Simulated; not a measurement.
# K on W(110): change of the work function

How does one ordered layer of K (hollow site) change the work function of W(110), and what dipole does each adsorbate carry?

Program: an electronic-structure code. Level of theory: plane-wave DFT, PBE, built-in PAW. Results are calculated unless marked as measured.

## Step 1: The starting structure

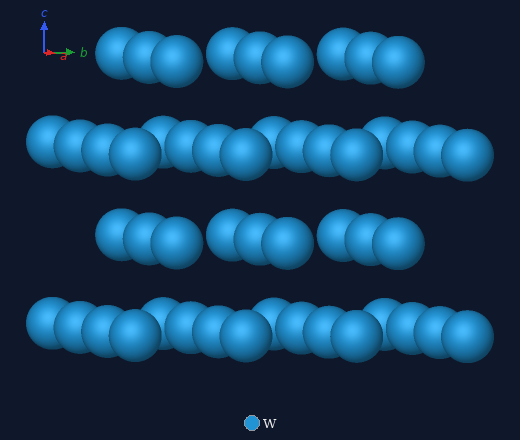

The cell as given, from the side, with the c axis up (tungsten blue). 3×3×1 cells are drawn. Some periodic images of atoms are drawn too.

The cell holds 4 atoms: 4 W. Its edges and angles: a = 2.737 Å, b = 2.737 Å, c = 24.703 Å, α = 90.0°, β = 90.0°, γ = 70.5°. Vacuum lies along c.

## Step 2: The clean slab

The bare slab comes first, as the zero from which every change is counted. The two lowest layers are held at bulk places and the upper ones relax. The dipole correction removes the false field that a one-sided slab makes across the periodic vacuum, so each face gets a flat vacuum level of its own.

The input, input.yaml:

```yaml
crystal:
  lattice:
    - [2.2344574285, -1.58, 0.0]
    - [2.2344574285, 1.58, 0.0]
    - [0.0, 0.0, 24.7033722856]
  atoms:
    - { symbol: W, position: [0.0, 0.0, 0.3643227287] }
    - { symbol: W, position: [0.5, 0.5, 0.4547742429] }
    - { symbol: W, position: [0.0, 0.0, 0.5452257571] }
    - { symbol: W, position: [0.5, 0.5, 0.6356772713] }
kpoints:
  mp_grid: { grid: [12, 12, 1] }
hamiltonian:
  xc: pbe
scf:
  occupations: { method: fermi_dirac, width: 0.1 }
  convergence: { dr2_threshold: 1.0e-08 }
efield:
  axis: 3
  dipole_correction: true
  ramp_position: 0.97
  ramp_width: 0.06
relax:
  f_tol: 0.02
  max_steps: 60
  constraints: [{ sites: [0, 1] }]
output:
  write_potential: true
  write_density: true
  volumetric_format: npy
```

Run with:

```sh
$ dft run input.yaml --threads 4 --pin off --max-ram 6144MiB --backend cpu --events-out ev --progress --plain --runs-dir out
```

Numbers of over 12 decimals in the logs are rounded to 6 here.

What it wrote:

```text
Engine: dft, aarch64-unknown-linux-gnu
Pseudopotentials: kind: paw
Pseudopotential: W, paw, valence charge 14, recommended cutoff 420 eV (normal), W.paw
Functional definition: PBE
  parameter kappa = 0.804
  parameter beta = 0.066725
  exchange = pbe_x(kappa = kappa, mu = beta*pi^2/3)
  correlation = pbe_c(beta = beta)
Crystal: 4 atoms, lattice volume = 174.428 Å³
Basis set: ecut = 420 eV, 3461 PW (Γ), exchange–correlation on 40×40×360 points (8 copies of the dense FFT grid, shifted against one another)
Bands: 34, of which v1, the nominal top of the filled ones, is band 28 counted from 1 (27 counted from 0)
Symmetry: 4 space group operations
k-points: 43 of 144
Non-local potential: W, projectors of the file, l = 0: 3, l = 1: 2, l = 2: 2, l = 3: 1
PAW form: soft (Blöchl's): semilocal exchange-correlation on the pseudo side does not see the compensation charge
PAW one-centre angular grid: W, 590 points (default); XC on 64 Gauss nodes
Initial density: superposition of atomic densities (neutral atoms: chi_scale 0, normalization atom), corrected by the library's trained network
Initial wavefunctions: pseudopotential atomic-orbital guess
Functional: x = pbe(κ = 0.804, μ = 0.219515), c = pbe(β = 0.066725)
SCF iter   1: F=—  HF=-41536.547941 eV  |F-HF|=—  |Δ(HF+E_count)|=         —  Δρ=9.69e-3  dr2=1.99e0  ethr=1.77e-3  p=0.000 e·Å  D=4.83e-14 V/Å  ΔV_dip=-0.00 eV  dr2_dipole=2.75e-7  V_vac-E_F(+/−)=5.06/5.06 eV  ⟨swp⟩=7.9  Hψ=15776  notcnv=0  defer=16
efield: sawtooth ramp at fractional position 0.9700 (set: `efield.ramp_position`, or a place that a band, a saddle search or an elastic batch's reference lends), width 0.0600; the density the first Hamiltonian is built on has a dipole p = 0.000 e·Å; the dipole correction subtracts the counter field D = 4.83e-14 V/Å, which shifts the + side's vacuum level by -0.00 eV against the − side's; the planar-averaged density in the ramp window peaks in size at 1.1e-5 e/Å³
automatic band count: the SCF goes on with 40 bands, as 34 were too few: the levels above may hold too much charge
preconditioner: auto → LDOS  [metal: Δε(μ)=0.044 eV  Ē_g=6.098 eV  σ=0.100 eV  W_gap=0.11  n_scr=16 (ndim 8)  ℏωp=13.8 eV  f_vac=0.562  D(μ)=3.18/eV (n_scr^D=14)  β→1.0]
SCF iter   2: F=—  HF=-41536.463453 eV  |F-HF|=—  |Δ(HF+E_count)|=   8.45e-2  Δρ=3.80e-3  dr2=1.53e-1  ethr=1.77e-3  p=-0.000 e·Å  D=-1.41e-5 V/Å  ΔV_dip=0.00 eV  dr2_dipole=9.41e-8  V_vac-E_F(+/−)=4.91/4.91 eV  ⟨swp⟩=2.0  Hψ=2409  notcnv=0  defer=46
SCF iter   3: F=—  HF=-41536.454051 eV  |F-HF|=—  |Δ(HF+E_count)|=   9.40e-3  Δρ=7.33e-4  dr2=4.77e-3  ethr=2.73e-4  p=-0.000 e·Å  D=-5.84e-6 V/Å  ΔV_dip=0.00 eV  dr2_dipole=2.39e-8  V_vac-E_F(+/−)=4.90/4.90 eV  ⟨swp⟩=1.9  Hψ=2195  notcnv=0  defer=48
SCF iter   4: F=—  HF=-41536.453642 eV  |F-HF|=—  |Δ(HF+E_count)|=   4.09e-4  Δρ=2.26e-4  dr2=2.83e-4  ethr=8.51e-6  p=-0.000 e·Å  D=-2.80e-6 V/Å  ΔV_dip=0.00 eV  dr2_dipole=3.72e-9  V_vac-E_F(+/−)=4.90/4.90 eV  ⟨swp⟩=2.2  Hψ=2210  notcnv=0  defer=48
SCF iter   5: F=—  HF=-41536.453616 eV  |F-HF|=—  |Δ(HF+E_count)|=   2.57e-5  Δρ=8.21e-5  dr2=9.88e-6  ethr=5.05e-7  p=-0.000 e·Å  D=-1.58e-6 V/Å  ΔV_dip=0.00 eV  dr2_dipole=4.44e-10  V_vac-E_F(+/−)=4.90/4.90 eV  ⟨swp⟩=2.8  Hψ=2489  notcnv=0  defer=48
SCF iter   6: F=—  HF=-41536.453677 eV  |F-HF|=—  |Δ(HF+E_count)|=   6.09e-5  Δρ=1.85e-5  dr2=1.78e-6  ethr=1.76e-8  p=-0.000 e·Å  D=-3.96e-7 V/Å  ΔV_dip=0.00 eV  dr2_dipole=1.10e-14  V_vac-E_F(+/−)=4.90/4.90 eV  ⟨swp⟩=3.0  Hψ=2816  notcnv=0  defer=46
SCF iter   7: F=—  HF=-41536.453677 eV  |F-HF|=—  |Δ(HF+E_count)|=   1.78e-7  Δρ=5.89e-6  dr2=9.96e-8  ethr=3.18e-9  p=-0.000 e·Å  D=-1.01e-7 V/Å  ΔV_dip=0.00 eV  dr2_dipole=1.15e-12  V_vac-E_F(+/−)=4.90/4.90 eV  ⟨swp⟩=2.1  Hψ=2209  notcnv=0  defer=46
SCF iter   8: F=—  HF=-41536.453677 eV  |F-HF|=—  |Δ(HF+E_count)|=   1.72e-7  Δρ=2.09e-6  dr2=1.13e-8  ethr=1.79e-11  p=-0.000 e·Å  D=-5.65e-8 V/Å  ΔV_dip=0.00 eV  dr2_dipole=6.97e-14  V_vac-E_F(+/−)=4.90/4.90 eV  ⟨swp⟩=12.3  Hψ=12536  notcnv=0
SCF iter   9: F=-41536.453677 eV  HF=-41536.453677 eV  |F-HF|=2.90e-9  |Δ(HF+E_count)|=   2.45e-9  Δρ=6.34e-7  dr2=1.02e-9  ethr=1.79e-11  p=-0.000 e·Å  D=-1.55e-8 V/Å  ΔV_dip=0.00 eV  dr2_dipole=4.30e-15  V_vac-E_F(+/−)=4.90/4.90 eV  ⟨swp⟩=10.8  Hψ=10717  notcnv=0
SCF 1 converged in 9 iterations: F = -41536.453677 eV  dr2 = 1.02e-9
  greatest PAW one-centre occupation: 1.000 electrons in one spin orbital (limit 2), on the W atom at site 0 (counted from 0), in its partial waves of l = 0
relax step   1: F+E_penalty+E_count = -41536.45367728 eV  Δ(F+E_penalty+E_count) = +0.000e0 eV  max|allowed force component| = 6.535e-1 eV/Å  Δτ_max = 0.0000 Å  (9 SCF iters, accepted)
Bands: 40, of which v1, the nominal top of the filled ones, is band 28 counted from 1 (27 counted from 0)
Initial density: handed on by an earlier stage of this run
Initial wavefunctions: those handed on with the density
iter 1 solved again at ethr=9.58e-4 eV; its pass at ethr=3.10e-3 eV (dr2=5.36e-1 eV) is discarded
SCF iter   1: F=—  HF=-41536.451060 eV  |F-HF|=—  |Δ(HF+E_count)|=         —  Δρ=7.55e-3  dr2=5.51e-1  ethr=9.58e-4  p=-0.000 e·Å  D=-4.98e-7 V/Å  ΔV_dip=0.00 eV  dr2_dipole=8.25e-2  V_vac-E_F(+/−)=4.92/4.92 eV  ⟨swp⟩=1.6  Hψ=6453  notcnv=0  defer=49
efield: sawtooth ramp at fractional position 0.9700 (set: `efield.ramp_position`, or a place that a band, a saddle search or an elastic batch's reference lends), width 0.0600; the density the first Hamiltonian is built on has a dipole p = -0.000 e·Å; the dipole correction subtracts the counter field D = -4.98e-7 V/Å, which shifts the + side's vacuum level by +0.00 eV against the − side's; the planar-averaged density in the ramp window peaks in size at 4.2e-6 e/Å³
preconditioner: auto → LDOS  [metal: Δε(μ)=0.008 eV  Ē_g=6.108 eV  σ=0.100 eV  W_gap=0.02  n_scr=16 (ndim 8)  ℏωp=13.8 eV  f_vac=0.561  D(μ)=3.03/eV (n_scr^D=12)  β→1.0]
SCF iter   2: F=—  HF=-41536.439067 eV  |F-HF|=—  |Δ(HF+E_count)|=   1.20e-2  Δρ=5.12e-3  dr2=1.98e-1  ethr=9.58e-4  p=0.007 e·Å  D=7.37e-3 V/Å  ΔV_dip=-0.18 eV  dr2_dipole=2.51e-3  V_vac-E_F(+/−)=4.72/4.90 eV  ⟨swp⟩=2.7  Hψ=2768  notcnv=0  defer=49
SCF iter   3: F=—  HF=-41536.411540 eV  |F-HF|=—  |Δ(HF+E_count)|=   2.75e-2  Δρ=1.14e-3  dr2=8.39e-3  ethr=3.53e-4  p=0.005 e·Å  D=5.11e-3 V/Å  ΔV_dip=-0.13 eV  dr2_dipole=6.86e-5  V_vac-E_F(+/−)=4.79/4.91 eV  ⟨swp⟩=2.4  Hψ=2949  notcnv=0  defer=49
[...]
SCF iter   4: F=—  HF=-41536.466247 eV  |F-HF|=—  |Δ(HF+E_count)|=   1.02e-3  Δρ=1.79e-4  dr2=1.18e-4  ethr=9.14e-6  p=0.004 e·Å  D=3.68e-3 V/Å  ΔV_dip=-0.09 eV  dr2_dipole=5.74e-7  V_vac-E_F(+/−)=4.81/4.90 eV  ⟨swp⟩=2.5  Hψ=2483  notcnv=0  defer=49
SCF iter   5: F=—  HF=-41536.466260 eV  |F-HF|=—  |Δ(HF+E_count)|=   1.35e-5  Δρ=5.43e-5  dr2=8.97e-6  ethr=2.11e-7  p=0.003 e·Å  D=3.19e-3 V/Å  ΔV_dip=-0.08 eV  dr2_dipole=8.65e-7  V_vac-E_F(+/−)=4.82/4.90 eV  ⟨swp⟩=2.2  Hψ=2723  notcnv=0  defer=49
SCF iter   6: F=—  HF=-41536.466316 eV  |F-HF|=—  |Δ(HF+E_count)|=   5.58e-5  Δρ=1.68e-5  dr2=2.41e-6  ethr=1.60e-8  p=0.003 e·Å  D=2.93e-3 V/Å  ΔV_dip=-0.07 eV  dr2_dipole=2.53e-8  V_vac-E_F(+/−)=4.83/4.90 eV  ⟨swp⟩=2.8  Hψ=3011  notcnv=0  defer=49
SCF iter   7: F=—  HF=-41536.466316 eV  |F-HF|=—  |Δ(HF+E_count)|=   9.87e-8  Δρ=6.68e-6  dr2=1.22e-7  ethr=4.30e-9  p=0.003 e·Å  D=2.81e-3 V/Å  ΔV_dip=-0.07 eV  dr2_dipole=1.60e-9  V_vac-E_F(+/−)=4.83/4.90 eV  ⟨swp⟩=2.0  Hψ=2145  notcnv=0  defer=49
SCF iter   8: F=—  HF=-41536.466316 eV  |F-HF|=—  |Δ(HF+E_count)|=   1.35e-7  Δρ=2.67e-6  dr2=2.96e-8  ethr=2.18e-10  p=0.003 e·Å  D=2.77e-3 V/Å  ΔV_dip=-0.07 eV  dr2_dipole=8.00e-10  V_vac-E_F(+/−)=4.83/4.90 eV  ⟨swp⟩=3.0  Hψ=3071  notcnv=0  defer=49
SCF iter   9: F=-41536.466316 eV  HF=-41536.466316 eV  |F-HF|=3.74e-9  |Δ(HF+E_count)|=   1.98e-8  Δρ=7.34e-7  dr2=1.32e-9  ethr=1.79e-11  p=0.003 e·Å  D=2.76e-3 V/Å  ΔV_dip=-0.07 eV  dr2_dipole=5.96e-13  V_vac-E_F(+/−)=4.83/4.90 eV  ⟨swp⟩=11.1  Hψ=11214  notcnv=0
SCF 3 converged in 9 iterations: F = -41536.466316 eV  dr2 = 1.32e-9
relax step   3: F+E_penalty+E_count = -41536.46631625 eV  Δ(F+E_penalty+E_count) = -1.264e-2 eV  max|allowed force component| = 9.000e-2 eV/Å  Δτ_max = 0.0345 Å  (9 SCF iters, accepted)
SCF iter   1: F=—  HF=-41536.467006 eV  |F-HF|=—  |Δ(HF+E_count)|=         —  Δρ=7.95e-4  dr2=4.51e-3  ethr=1.73e-4  p=0.003 e·Å  D=2.76e-3 V/Å  ΔV_dip=-0.07 eV  dr2_dipole=5.29e-4  V_vac-E_F(+/−)=4.83/4.90 eV  ⟨swp⟩=2.1  Hψ=2956  notcnv=0  defer=49
efield: sawtooth ramp at fractional position 0.9700 (set: `efield.ramp_position`, or a place that a band, a saddle search or an elastic batch's reference lends), width 0.0600; the density the first Hamiltonian is built on has a dipole p = 0.003 e·Å; the dipole correction subtracts the counter field D = 2.76e-3 V/Å, which shifts the + side's vacuum level by -0.07 eV against the − side's; the planar-averaged density in the ramp window peaks in size at 2.5e-6 e/Å³
preconditioner: auto → LDOS  [metal: Δε(μ)=0.042 eV  Ē_g=6.069 eV  σ=0.100 eV  W_gap=0.10  n_scr=16 (ndim 8)  ℏωp=13.8 eV  f_vac=0.561  D(μ)=3.08/eV (n_scr^D=14)  β→1.0]
SCF iter   2: F=—  HF=-41536.466782 eV  |F-HF|=—  |Δ(HF+E_count)|=   2.25e-4  Δρ=3.58e-4  dr2=1.22e-3  ethr=8.05e-6  p=0.002 e·Å  D=2.05e-3 V/Å  ΔV_dip=-0.05 eV  dr2_dipole=4.65e-5  V_vac-E_F(+/−)=4.85/4.90 eV  ⟨swp⟩=2.0  Hψ=2582  notcnv=0  defer=49
SCF iter   3: F=—  HF=-41536.466693 eV  |F-HF|=—  |Δ(HF+E_count)|=   8.84e-5  Δρ=1.37e-4  dr2=1.44e-4  ethr=2.17e-6  p=0.002 e·Å  D=2.31e-3 V/Å  ΔV_dip=-0.06 eV  dr2_dipole=1.26e-5  V_vac-E_F(+/−)=4.84/4.90 eV  ⟨swp⟩=2.0  Hψ=2277  notcnv=0  defer=49
SCF iter   4: F=—  HF=-41536.466668 eV  |F-HF|=—  |Δ(HF+E_count)|=   2.55e-5  Δρ=3.26e-5  dr2=6.82e-6  ethr=2.57e-7  p=0.002 e·Å  D=2.20e-3 V/Å  ΔV_dip=-0.05 eV  dr2_dipole=8.20e-7  V_vac-E_F(+/−)=4.84/4.90 eV  ⟨swp⟩=3.4  Hψ=3097  notcnv=0  defer=49
SCF iter   5: F=—  HF=-41536.466723 eV  |F-HF|=—  |Δ(HF+E_count)|=   5.51e-5  Δρ=1.10e-5  dr2=2.53e-7  ethr=1.22e-8  p=0.002 e·Å  D=2.19e-3 V/Å  ΔV_dip=-0.05 eV  dr2_dipole=5.43e-9  V_vac-E_F(+/−)=4.84/4.90 eV  ⟨swp⟩=2.5  Hψ=2375  notcnv=0  defer=49
SCF iter   6: F=—  HF=-41536.466723 eV  |F-HF|=—  |Δ(HF+E_count)|=   2.64e-7  Δρ=4.53e-6  dr2=3.51e-8  ethr=4.52e-10  p=0.002 e·Å  D=2.20e-3 V/Å  ΔV_dip=-0.05 eV  dr2_dipole=1.68e-10  V_vac-E_F(+/−)=4.84/4.90 eV  ⟨swp⟩=2.8  Hψ=3016  notcnv=0  defer=49
SCF iter   7: F=-41536.466723 eV  HF=-41536.466723 eV  |F-HF|=5.69e-9  |Δ(HF+E_count)|=   7.88e-8  Δρ=1.73e-6  dr2=9.35e-9  ethr=1.79e-11  p=0.002 e·Å  D=2.20e-3 V/Å  ΔV_dip=-0.05 eV  dr2_dipole=1.03e-12  V_vac-E_F(+/−)=4.84/4.90 eV  ⟨swp⟩=11.5  Hψ=11409  notcnv=0
SCF 4 converged in 7 iterations: F = -41536.466723 eV  dr2 = 9.35e-9
relax step   4: F+E_penalty+E_count = -41536.46672319 eV  Δ(F+E_penalty+E_count) = -4.069e-4 eV  max|allowed force component| = 1.129e-2 eV/Å  Δτ_max = 0.0139 Å  (7 SCF iters, accepted)
NSCF: frozen V_eff on 43 k-points
the band table was solved once a step of the walk had ended and its energy, with any forces and stress, was formed, with the checks that follow a solve (9071 applications of the Hamiltonian). They found nothing against the state; the energy, forces and stress were not computed again (output.eigenvalues in the input reference)
WARN: The output density's exchange-correlation potential varies sharply where the density is thin. Do not read a vacuum level from v_tot or v_xc, or from such a field of the output density. On a cell that repeats whose density bears no net charge and no dipole along the vacuum's axis use v_es (v_loc + v_h of the components); under efield.dipole_correction with no amplitude use v_es + v_field, which holds any externa [...]
SCF converged after 7 iterations
Free energy (F): -41536.466723 eV
Harris-Foulkes:  -41536.466723 eV  (|F-HF|=5.69e-9)
Internal energy: -41536.366955 eV  (E = F + TS)
E sigma→0 (E₀):  -41536.416839 eV
Entropy (-TS):   -0.099768 eV (-24.942 meV/atom)
Fermi energy:    5.203880 eV
Dipole field:    D = 0.002197 V/Å  (p = 0.002118 e·Å, saw-weighted, corrected)
Work function:   Φ+ = 4.8447 eV   Φ− = 4.8989 eV
Levels:          The Fermi level and band energies are counted from a zero that moves with the ramp; work functions are not
--- Per-component energies (eV) ---
  E_band       = -1291.057248
  E_kinetic    = 1792.505388
  E_local      = -71121.558076  (includes V_loc(G=0)·N_el)
  E_nonlocal   = 4.576205
  E_hartree    = 34741.224890
  E_xc         = -1063.352008
  E_vxc        = -949.335306  (∫ρ·V_xc dr)
  E_paw        = -34249.938995  (= ΣΔE_a)
  E_vpaw       = -499.704010  (= ΣTr[D̂ρ^β])
  E_aug_tail   = -0.000235  (compensation charges beyond the density's cutoff)
  E_efield     = 0.000002  (sawtooth field / dipole correction)
  E_vefield    = -0.001025  (∫n·V_field dr)
  E_ewald      = 28360.175874
  E_smearing   = -0.099768  (= −TS)
  E_closure    = -0.000000  (closes the sum)
  Σ components = -41536.466723   (vs F -41536.466723, Δ=0.00e0)
--- Forces (eV/Å), atoms counted from 1 ---
  atom   1  W      0.00000000     0.00000000     0.36117714
  atom   2  W      0.00000000    -0.00000000    -0.34159757
  atom   3  W      0.00000000    -0.00000000    -0.00830034
  atom   4  W      0.00000000    -0.00000000    -0.01129449
  max |Σ_I F_I| component: 1.53e-5 eV/Å
--- Band table (eV; the first three rows and the last of 43) ---
  k-point 0: bands = [... 24 lower, 3.7540, 3.7892, 3.9762, 4.5401, 4.8127, 5.7605, 6.0199, 6.9297, ... 8 higher]
  k-point 1: bands = [... 24 lower, 3.5720, 3.7614, 4.1231, 4.4811, 4.8136, 5.3411, 6.2452, 6.7515, ... 8 higher]
  k-point 2: bands = [... 24 lower, 3.3977, 3.5331, 3.9616, 4.3822, 4.9156, 5.2947, 6.6226, 6.6532, ... 8 higher]
  k-point 42: bands = [... 24 lower, 3.7933, 5.7375, 5.8442, 6.2645, 6.3571, 6.8712, 7.2505, 8.8378, ... 8 higher]
--- Relaxed structure (4 steps of the walk, 3 accepted, 0 SCFs on fresh bases) ---
  F+E_penalty+E_count = -41536.46672319 eV   max|allowed force component| = 1.129e-2 eV/Å
  atoms:
    - { symbol: W, position: [0.0, 0.0, 0.3643227287] }
    - { symbol: W, position: [0.5, 0.5, 0.4547742429] }
    - { symbol: W, position: [-6.653931166577865e-19, 6.653931166577865e-19, 0.546759] }
    - { symbol: W, position: [0.5, 0.5, 0.635499] }
```

Run time: 28 s. Hardware: 4 threads of Arm Neoverse V1, shared host; peak memory 0.59 GiB; 1.8 min of CPU time.

Step by step:

```csv
step,energy less that of the first step (eV),largest force component (eV/Å)
1,0.0000,0.6535
2,0.0440,1.3654
3,-0.0126,0.0900
4,-0.0130,0.0113
```

Relaxation step 2 was tried and not accepted.

Forces are held to the 4 operations that the run works with; a distortion that breaks them can't arise in this run.

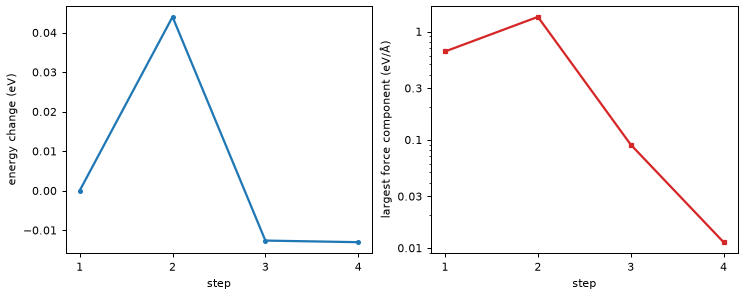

Energy and largest force along the relaxation.

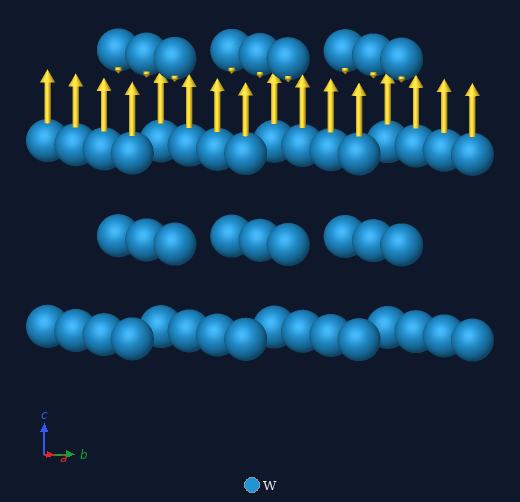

Displacements in the relaxation, exaggerated; the longest in the cell stands for 0.04 Å. 3×3×1 cells are drawn. Some periodic images of atoms are drawn too.

The atoms that moved most (Å):

```csv
atom,dx,dy,dz,length
W3,0.000,0.000,0.038,0.038
```

The relaxed structure:

```xyz
4
Lattice="2.2345 -1.5800 0.0000 2.2345 1.5800 0.0000 0.0000 0.0000 24.7034" Properties=species:S:1:pos:R:3
W     0.0000    0.0000    9.0000
W     2.2345    0.0000   11.2345
W     0.0000    0.0000   13.5068
W     2.2345    0.0000   15.6990
```

Numbers from this step:

```yaml
energy_at_zero_smearing: -41536.4168 eV
work_function_upper_face: 4.845 eV
work_function_lower_face: 4.899 eV
dipole_along_the_normal: 0.002118 e·Å
step_between_the_vacuum_levels: -0.05428 eV
```

Running mean over 2.234 Å of the planar mean; the ramp of the sawtooth is left out. The electron's electrostatic potential energy less the Fermi level by z:

```csv
z (Å),electron's electrostatic potential energy less the Fermi level (eV)
4,4.90
5,4.89
6,4.75
7,3.30
8,-5.75
9,-12.2
10,-12.6
11,-12.7
12,-12.5
13,-12.6
14,-13.0
15,-12.9
16,-11.5
17,-2.27
18,4.06
19,4.78
20,4.84
21,4.84
```

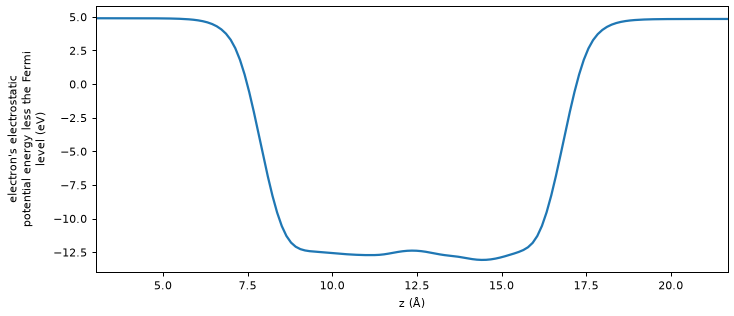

Electron's electrostatic potential energy less the Fermi level, plotted against z.

The relaxation took 4 steps and lowered the energy by 0.013 eV; the largest force on the free atoms ends at 0.011 eV/Å.

The work function of the upper face is 4.84 eV.

(Part 1 of 3 ends here.)

[Logs are printed without paths, hosts, clocks, repeated set-up lines and the standing remarks that a program may print on its own settings, such as how far it seeks lower states.]

[Hosts, paths, dates, database ids (printed as entryN), source tags and the programs' standing remarks are cut or masked in the printed files.]

[Maps of the electrostatic potential energy from the program leave out the sawtooth potential of an applied field or a dipole correction, so their vacuum need not be flat; planar profiles and work functions include it.]
